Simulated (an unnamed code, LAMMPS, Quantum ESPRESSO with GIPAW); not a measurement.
# P8O20: from melt to NMR spectrum, part 3 of 3

LAMMPS, the unnamed code and Quantum ESPRESSO with GIPAW; PBE.

So far. Step 3 (Electric field gradients): The largest coupling is 10.1 MHz, on O17 (bridging P-O-P).

### Step 5. Magnetic response

Level of this step: DFT, PBE, plane-wave PAW (pslibrary 1.0.0 recipes), scalar-relativistic, GIPAW shieldings (Quantum ESPRESSO with GIPAW).

A weak, long-wave magnetic field induces currents, and the field that they make at each nucleus is its shielding.

nmr.in reads:

```
&inputgipaw
  job = 'nmr'
  prefix = 'x'
  tmp_dir = './tmp/'
  restart_mode = 'from_scratch'
  verbosity = 'low'
  q_gipaw = 0.01
  spline_ps = .true.
  conv_threshold = 1.0d-12
  use_nmr_macroscopic_shape = .false.
  pawproj(1) = .true.
  pawproj(2) = .true.
/
```

Run with:

```
$ mpirun -np 4 gipaw.x -in nmr.in > nmr.out
```

The log of the run:

```text
[banner, memory and clock lines left out]
[a note of our patched build left out]

     Parallelizing q-star over 1 images

     IMPORTANT: XC functional enforced from input :
     Exchange-correlation= PBE
                           (   1   4   3   4   0   0   0)
     Any further DFT definition will be discarded
     Please, verify this is what you really want

     Check: negative core charge=   -0.000004
[...]
alpha_pv=     44.5815 eV

     spline_ps is .false., expect some extrapolation errors

     q-space interpolation up to    60.00 Rydberg

     GIPAW job: nmr
     NMR macroscopic correction: no
[...]
Computing the magnetic susceptibility     isolve=0    ethr=  0.1000E-11
     Starting from scratch
     k-point #    1 of     4      pool #  1
[...]
End of magnetic susceptibility calculation

     f-sum rule (1st term):
          -152.4666         -0.0122          0.0153
            -0.0118       -152.4672         -0.0113
             0.0153         -0.0116       -152.4752

     f-sum rule (2nd term):
            -3.8732          0.0082         -0.0135
             0.0078         -3.8732          0.0083
            -0.0134          0.0084         -3.8615

     f-sum rule (should be  -156.3510):
          -156.3398         -0.0040          0.0019
            -0.0040       -156.3404         -0.0030
             0.0019         -0.0032       -156.3367

[... susceptibilities left out ...]
     Contributions to the NMR chemical shifts: -------------------------------

     Macroscopic shape contribution in ppm:                    0.00
             0.0000          0.0000          0.0000
             0.0000          0.0000          0.0000
             0.0000          0.0000          0.0000

     Core contribution in ppm:

     Atom  1  P   pos: (  0.399011  0.727505  0.787496)  core sigma:         908.79
     Atom  2  P   pos: (  0.134415  0.566838  0.201756)  core sigma:         908.79
     Atom  3  P   pos: (  0.220985  0.946517  0.114011)  core sigma:         908.79
     Atom  4  P   pos: (  0.731281  0.428029  0.301203)  core sigma:         908.79
     Atom  5  P   pos: (  0.754235  0.558394  0.683292)  core sigma:         908.79
     Atom  6  P   pos: (  0.242403  0.350237  0.843026)  core sigma:         908.79
     Atom  7  P   pos: (  0.610109  0.196410  0.820962)  core sigma:         908.79
     Atom  8  P   pos: (  0.632186  0.061333  0.444932)  core sigma:         908.79
     Atom  9  O   pos: (  0.126108  0.246058  0.724769)  core sigma:         271.07
     Atom 10  O   pos: (  0.649087  0.227863  0.304909)  core sigma:         271.07
     Atom 11  O   pos: (  0.723529  0.378883  0.798087)  core sigma:         271.07
     Atom 12  O   pos: (  0.684116  0.532504  0.141868)  core sigma:         271.07
     Atom 13  O   pos: (  0.794315 -0.045337  0.474867)  core sigma:         271.07
[...]
Atom 28  O   pos: (  0.665784  0.511579  0.489652)  core sigma:         271.07

     Bare contribution in ppm:

     Atom  1  P   pos: (  0.399011  0.727505  0.787496)  bare sigma:         -34.90
[...]
Atom  2  P   pos: (  0.134415  0.566838  0.201756)  bare sigma:         -35.20
[...]
Atom  3  P   pos: (  0.220985  0.946517  0.114011)  bare sigma:         -34.84
[...]
Atom  4  P   pos: (  0.731281  0.428029  0.301203)  bare sigma:         -35.33
[...]
Atom  5  P   pos: (  0.754235  0.558394  0.683292)  bare sigma:         -34.59
[...]
Atom  6  P   pos: (  0.242403  0.350237  0.843026)  bare sigma:         -34.23
[...]
Atom  7  P   pos: (  0.610109  0.196410  0.820962)  bare sigma:         -34.89
[...]
Atom  8  P   pos: (  0.632186  0.061333  0.444932)  bare sigma:         -34.80
[...]
Atom  4  P   pos: (  0.731281  0.428029  0.301203)  Total sigma:         340.24
[...]
P       4    anisotropy:    324.75    eta:    0.1253
[...]
Atom  5  P   pos: (  0.754235  0.558394  0.683292)  Total sigma:         348.96
[...]
P       5    anisotropy:    337.19    eta:    0.0948
[...]
Atom  6  P   pos: (  0.242403  0.350237  0.843026)  Total sigma:         349.89
[...]
P       6    anisotropy:    357.67    eta:    0.0057
[...]
Atom  7  P   pos: (  0.610109  0.196410  0.820962)  Total sigma:         341.95
[...]
P       7    anisotropy:    333.77    eta:    0.0521
[...]
Atom  8  P   pos: (  0.632186  0.061333  0.444932)  Total sigma:         345.68
[...]
P       8    anisotropy:    336.90    eta:    0.0779
[...]
Atom  9  O   pos: (  0.126108  0.246058  0.724769)  Total sigma:         130.91
[...]
O       9    anisotropy:     83.65    eta:    0.2832
[...]
Atom 10  O   pos: (  0.649087  0.227863  0.304909)  Total sigma:         122.50
[...]
O      10    anisotropy:    106.73    eta:    0.0762
[...]
Atom 11  O   pos: (  0.723529  0.378883  0.798087)  Total sigma:         125.86
[...]
O      11    anisotropy:    103.87    eta:    0.1087
[...]
Atom 12  O   pos: (  0.684116  0.532504  0.141868)  Total sigma:         135.01
[...]
O      12    anisotropy:     83.39    eta:    0.2680
[...]
Atom 13  O   pos: (  0.794315 -0.045337  0.474867)  Total sigma:         119.37
[...]
O      13    anisotropy:     87.38    eta:    0.2846
[...]
Atom 14  O   pos: (  0.217492  0.065751  0.143685)  Total sigma:         129.65
[...]
O      14    anisotropy:     88.54    eta:    0.1458
[...]
Atom 15  O   pos: (  0.296288  0.501963  0.291992)  Total sigma:         133.68
[...]
O      15    anisotropy:     86.65    eta:    0.3911
[...]
Atom 16  O   pos: (  0.708123  0.060196  0.922629)  Total sigma:         132.63
[...]
O      16    anisotropy:     73.05    eta:    0.3170
[...]
Atom 17  O   pos: (  0.462582 -0.047750  0.369683)  Total sigma:         137.49
[...]
O      17    anisotropy:    128.27    eta:    0.0630
[...]
Atom 18  O   pos: (  0.425279  0.258179  0.915243)  Total sigma:         121.38
[...]
O      18    anisotropy:    108.67    eta:    0.0934
[...]
Atom 19  O   pos: (  0.103799  0.782912  0.196572)  Total sigma:         116.65
[...]
O      19    anisotropy:    111.90    eta:    0.0440
[...]
Atom 20  O   pos: (  0.392595  0.745252  1.004380)  Total sigma:         112.69
[...]
O      20    anisotropy:     97.23    eta:    0.2380
[...]
Atom 21  O   pos: (  0.543307  0.160154  0.616870)  Total sigma:         110.02
[...]
O      21    anisotropy:     95.77    eta:    0.2719
[...]
Atom 22  O   pos: (  0.318564  0.868935  0.678033)  Total sigma:         120.87
[...]
O      22    anisotropy:     76.09    eta:    0.3640
[...]
Atom 23  O   pos: (  0.105300  0.512525 -0.006554)  Total sigma:         133.29
[...]
O      23    anisotropy:    118.47    eta:    0.1578
[...]
Atom 24  O   pos: (  0.611832  0.698106  0.762915)  Total sigma:         132.61
[...]
O      24    anisotropy:    121.59    eta:    0.0971
[...]
Atom 25  O   pos: (  0.940196  0.620674  0.684601)  Total sigma:         138.99
[...]
O      25    anisotropy:     89.26    eta:    0.1605
[...]
Atom 26  O   pos: ( -0.049362  0.496627  0.291371)  Total sigma:         122.55
[...]
O      26    anisotropy:    113.79    eta:    0.0992
[...]
Atom 27  O   pos: (  0.315918  0.532042  0.749713)  Total sigma:         127.90
[...]
O      27    anisotropy:    115.96    eta:    0.1136
[...]
Atom 28  O   pos: (  0.665784  0.511579  0.489652)  Total sigma:         123.57
[...]
O      28    anisotropy:    102.42    eta:    0.2140
[...]
```

This build of gipaw.x prints that it isn't audited and that its numbers are no references by themselves.

The f-sum rule, a check on cutoff and mesh, is missed by at most 0.014 electrons on its diagonal, or 5.1e-4 an atom.

### Step 6. Sites, surroundings and shifts

A spectrum shows classes of sites and no single atoms, so each atom is labelled by its neighbours.

To turn shieldings into shifts, lines fitted to measured solids are used. 17O: δ = (263.5 − σ) / 1.182, zero at liquid water, fitted to 7 measured sites in Al2O3, Li2SO4·H2O, MgO, Na2Si2O5 and SiO2, with a scatter of 5.0 ppm (standard error over the points kept). Those crystals were relaxed in atoms and cell by the unnamed code on the PAW set used for this model (soft_1). The σ that goes into the line is σ_iso plus the shape term of a spherical sample, 6.8 ppm here. Of the shifts, some of 17O (fitted from -8 to 109 ppm) lie beyond the fitted range, where the error can exceed the scatter.

The shieldings hold no macroscopic shape term. Neighbours count within bond cut-offs, each next neighbour once, also across a shared edge; Qn counts bridges to any network cation, and angles are those at anions between two network cations; modifiers count anions within a fixed reach (Li 2.6, Na and Ca 3.0, Sr 3.2, Ba 3.4, K 3.45 Å to O), and bonds to H stay out of an anion's mean; (×n) marks like atoms. Qn is a tetrahedron with n bridging anions; a number in brackets is a coordination number. C_Q is for 17O.

| atom | surroundings | further | mean bond (Å) | bridge angle (°) | σ_iso (ppm) | span (ppm) | δ_iso (ppm) | C_Q (MHz) | η_Q |
| --- | --- | --- | --- | --- | --- | --- | --- | --- | --- |
| P1 | Q3 | next 3 P | 1.566 | 140 | 345.0 | 339.9 | - | - | - |
| P2 | Q3 | next 3 P | 1.571 | 138 | 339.8 | 331.3 | - | - | - |
| P3 | Q3 | next 3 P | 1.570 | 139 | 343.9 | 347.6 | - | - | - |
| P4 | Q3 | next 3 P | 1.569 | 137 | 340.2 | 338.3 | - | - | - |
| P5 | Q3 | next 3 P | 1.563 | 142 | 349.0 | 347.8 | - | - | - |
| P6 | Q3 | next 3 P | 1.567 | 141 | 349.9 | 358.4 | - | - | - |
| P7 | Q3 | next 3 P | 1.568 | 138 | 342.0 | 339.6 | - | - | - |
| P8 | Q3 | next 3 P | 1.569 | 140 | 345.7 | 345.6 | - | - | - |
| O9 | non-bridging P-O | - | 1.451 | - | 130.9 | 91.5 | 106.5 | -4.91 | 0.07 |
| O10 | bridging P-O-P | - | 1.610 | 138 | 122.5 | 109.4 | 113.6 | -9.53 | 0.35 |
| O11 | bridging P-O-P | - | 1.598 | 147 | 125.9 | 107.6 | 110.7 | -9.68 | 0.15 |
| O12 | non-bridging P-O | - | 1.454 | - | 135.0 | 90.8 | 103.0 | -5.02 | 0.06 |
| O13 | non-bridging P-O | - | 1.455 | - | 119.4 | 95.7 | 116.2 | -4.76 | 0.03 |
| O14 | non-bridging P-O | - | 1.453 | - | 129.6 | 92.8 | 107.5 | -4.90 | 0.07 |
| O15 | non-bridging P-O | - | 1.454 | - | 133.7 | 98.0 | 104.1 | -4.95 | 0.09 |
| O16 | non-bridging P-O | - | 1.453 | - | 132.6 | 80.8 | 105.0 | -5.20 | 0.16 |
| O17 | bridging P-O-P | - | 1.595 | 149 | 137.5 | 131.0 | 100.9 | -10.12 | 0.23 |
| O18 | bridging P-O-P | - | 1.606 | 134 | 121.4 | 112.1 | 114.5 | -9.20 | 0.40 |
| O19 | bridging P-O-P | - | 1.614 | 133 | 116.6 | 113.5 | 118.5 | -9.27 | 0.41 |
| O20 | bridging P-O-P | - | 1.617 | 135 | 112.7 | 104.9 | 121.9 | -9.04 | 0.31 |
| O21 | bridging P-O-P | - | 1.612 | 134 | 110.0 | 104.5 | 124.1 | -9.17 | 0.40 |
| O22 | non-bridging P-O | - | 1.453 | - | 120.9 | 85.3 | 115.0 | -5.01 | 0.20 |
| O23 | bridging P-O-P | - | 1.604 | 146 | 133.3 | 124.7 | 104.4 | -9.74 | 0.19 |
| O24 | bridging P-O-P | - | 1.596 | 142 | 132.6 | 125.5 | 105.0 | -9.66 | 0.27 |
| O25 | non-bridging P-O | - | 1.453 | - | 139.0 | 94.0 | 99.6 | -4.89 | 0.10 |
| O26 | bridging P-O-P | - | 1.609 | 136 | 122.6 | 117.6 | 113.5 | -9.37 | 0.31 |
| O27 | bridging P-O-P | - | 1.603 | 144 | 127.9 | 120.4 | 109.0 | -9.52 | 0.25 |
| O28 | bridging P-O-P | - | 1.608 | 137 | 123.6 | 109.7 | 112.7 | -9.25 | 0.32 |

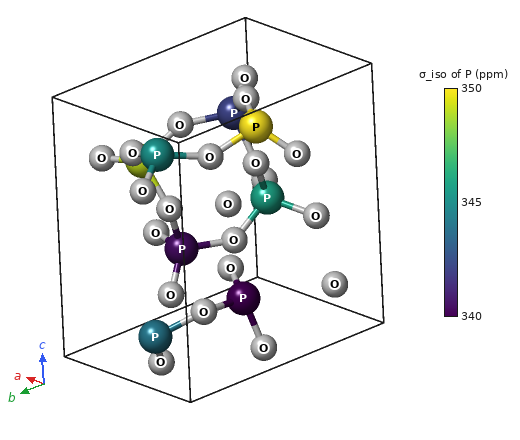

The P atoms coloured by σ_iso. Bonds to atoms that aren't drawn are left out. Some periodic images of atoms are drawn too.

Gathered by surroundings (P_Q = |C_Q| (1 + η²/3)^½):

| nucleus | surroundings | atoms | scale | mean (ppm) | range (ppm) | mean P_Q (MHz) |
| --- | --- | --- | --- | --- | --- | --- |
| 31P | Q3 | 8 | σ_iso | 344.4 | 339.8 to 349.9 | - |
| 17O | bridging P-O-P | 12 | δ_iso | 112.4 | 100.9 to 124.1 | 9.61 |
| 17O | non-bridging P-O | 8 | δ_iso | 107.1 | 99.6 to 116.2 | 4.97 |

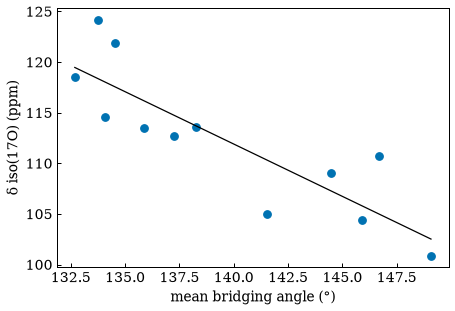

δ_iso of the bridging P-O-P sites against their mean bridging angle, with a straight-line fit.

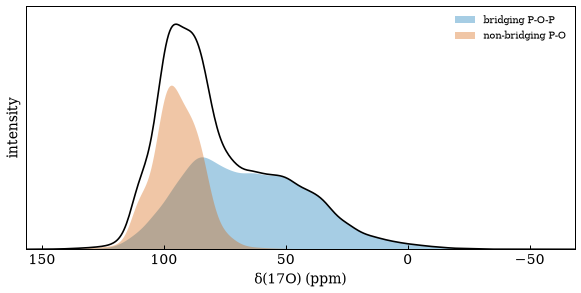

Simulated spectrum: 17O fast MAS, 18.8 T (108.6 MHz), central transition to second order, lines broadened by 8 ppm; rigid lattice, with dipolar and J couplings and satellite transitions left out. Well-separated maxima, weaker and overlapping ones left out (ppm: height): 94.9: 1.00.

### Step 7. A bad input

Edit nmr.in of step 5 so:

```diff
@@ -1,3 +1,3 @@
 &inputgipaw
-  job = 'nmr'
+  job = 'magres'
   prefix = 'x'
```

The log of the run:

```text
[banner, memory and clock lines left out]
[a note of our patched build left out]

     Parallelizing q-star over 1 images

     IMPORTANT: XC functional enforced from input :
     Exchange-correlation= PBE
                           (   1   4   3   4   0   0   0)
     Any further DFT definition will be discarded
     Please, verify this is what you really want

     Check: negative core charge=   -0.000004
[...]
alpha_pv=     44.5815 eV

     spline_ps is .false., expect some extrapolation errors

     q-space interpolation up to    60.00 Rydberg

     GIPAW job: magres

     Error in routine gipaw_main:
     wrong or undefined job in input

     stopping ...
```

The program stopped with an error message. The fault: an unknown job.

### Step 8. Summary of results

| Property | Result |
| --- | --- |
| non-bridging anions per network cation | 1.00 |
| 31P in Q3 | 8 atoms, mean σ_iso 344.4 ppm |
| 17O, bridging P-O-P | 12 atoms, mean δ_iso 112.4 ppm, mean P_Q 9.61 MHz |
| 17O, non-bridging P-O | 8 atoms, mean δ_iso 107.1 ppm, mean P_Q 4.97 MHz |

**Reading.** The 28 atoms fall into 3 classes of surroundings; 31P covers σ_iso 339.8 to 349.9 ppm over Q3. Non-bridging oxygens have smaller couplings than bridging ones (mean P_Q 5.0 against 9.6 MHz). Over the 12 sites of class bridging P-O-P, δ_iso falls with the mean bridging angle, by 1.0 ppm for each degree (correlation -0.85). The cell grew by 12.0 % in volume. The shares of structural units belong to this one small cell, cooled at 20 K/ps, and are not those of a real glass. In tests on four oxide crystals this set-up gave field gradients 4 to 9 % above those of a second PAW code at oxygen, and 6 % below at Al in corundum. The k mesh (2×2×2, shifted) is coarse and was not converged for this cell.

[Banner, clock, file and message-heading lines were taken out of the pw.x and gipaw.x logs.]

[Logs are printed without paths, hosts, clocks, repeated set-up lines and the standing remarks that a program may print on its own settings, such as how far it seeks lower states.]

[Hosts, paths, dates, database ids (printed as entryN), source tags and the programs' standing remarks are cut or masked in the printed files.]

[Where a shifted k mesh is named, it is that of the shielding runs; field gradients and relaxations by the unnamed code can have run on the unshifted mesh.]

[This study's Quantum ESPRESSO runs used a patched development version (8.0dev).]
